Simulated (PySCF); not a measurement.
## Electronic structure of C₇H₁₇NSi in real space

```yaml
atoms:
  - { symbol: C, position_ang: [3.0392, 0.1844, 0.3469] }
  - { symbol: C, position_ang: [2.0541, -0.4802, -0.2289] }
  - { symbol: C, position_ang: [0.7500, -0.7969, 0.4245] }
  - { symbol: C, position_ang: [-0.4666, -0.3010, -0.3750] }
  - { symbol: C, position_ang: [-0.6792, -1.1757, -1.6157] }
  - { symbol: N, position_ang: [-1.6351, -0.2921, 0.5128] }
  - { symbol: C, position_ang: [-1.9970, -1.5324, 1.1741] }
  - { symbol: Si, position_ang: [-0.2587, 1.5518, -0.8555] }
  - { symbol: C, position_ang: [0.0248, 2.5900, 0.7006] }
  - { symbol: H, position_ang: [3.9705, 0.3781, -0.1585] }
  - { symbol: H, position_ang: [2.9599, 0.5572, 1.3553] }
  - { symbol: H, position_ang: [2.1774, -0.8539, -1.2368] }
  - { symbol: H, position_ang: [0.7173, -0.3407, 1.4151] }
  - { symbol: H, position_ang: [0.6831, -1.8844, 0.5445] }
  - { symbol: H, position_ang: [-1.5880, -0.8755, -2.1360] }
  - { symbol: H, position_ang: [0.1509, -1.0651, -2.3075] }
  - { symbol: H, position_ang: [-0.7642, -2.2301, -1.3519] }
  - { symbol: H, position_ang: [-2.4353, 0.0310, -0.0222] }
  - { symbol: H, position_ang: [-2.1746, -2.3742, 0.4903] }
  - { symbol: H, position_ang: [-2.9109, -1.3597, 1.7420] }
  - { symbol: H, position_ang: [-1.2138, -1.8160, 1.8755] }
  - { symbol: H, position_ang: [0.8341, 1.7200, -1.8218] }
  - { symbol: H, position_ang: [-1.5079, 1.9704, -1.5135] }
  - { symbol: H, position_ang: [1.0250, 2.4440, 1.0949] }
  - { symbol: H, position_ang: [-0.0912, 3.6464, 0.4818] }
  - { symbol: H, position_ang: [-0.6850, 2.3271, 1.4783] }
```

Geometry: GFN2-xTB.

Method: PBE0/pcSseg-1, SCF density, gas phase, non-relativistic (PySCF).

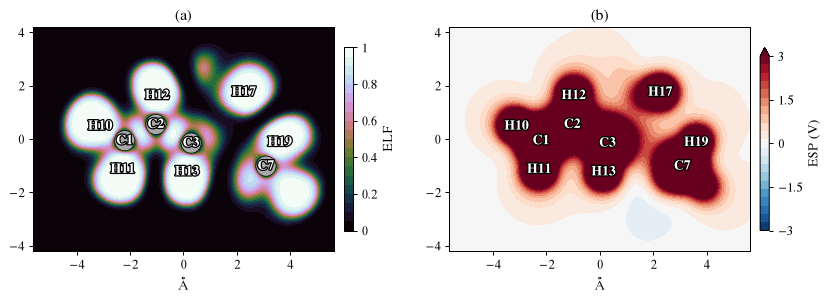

Figure 1. (a) ELF; (b) molecular electrostatic potential on the plane of atoms C3, C2 and H12. Grey discs cover the atomic cores in the ELF map.

> Read the bonding off the picture.

The section cuts through C and H sites.
C–C (1.32 Å): the ELF peaks at about 0.90 between the atoms; a short, multiple covalent bond.
C–C (1.49 Å): the ELF peaks at about 0.95 between the atoms (a shared electron pair).
C–H (1.08 Å): the ELF climbs to about 1 towards the hydrogen, as it does in any bond to H; an ordinary covalent bond to hydrogen.
The potential has no marked negative region in this plane.

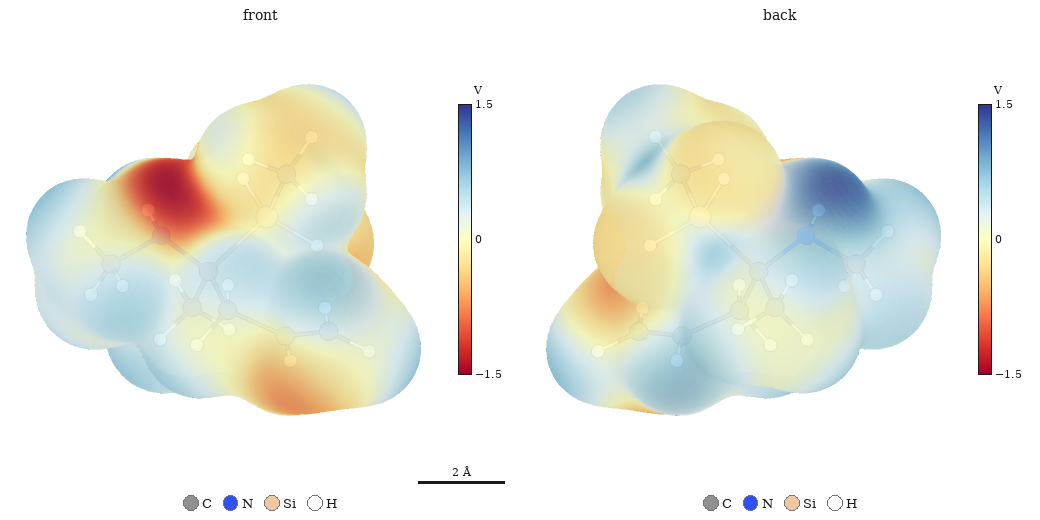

Figure 2. The electrostatic potential painted on the density surface at 0.002 e/bohr³, seen from the front and from behind; red is negative and blue positive.

> Which sites attract a positive test charge, and which a negative one?

A positive charge is drawn to the negative regions and a negative charge to the positive ones. The most negative region (about −1.4 V, or −32 kcal/mol for a unit charge) lies over N6, the most positive (about +1.2 V, or +28 kcal/mol for a unit charge) over H18. N6 is a likely acceptor of a hydrogen bond.

> How polar is the molecule by this calculation?

Its dipole moment is 1.06 D.

The PBE0/pcSseg-1 NMR shielding run behind this (26 atoms in its input) took 84 s of wall time on one thread of Arm Neoverse V1, with a peak memory of 1.1 GiB. The host was shared, so the time is rough.
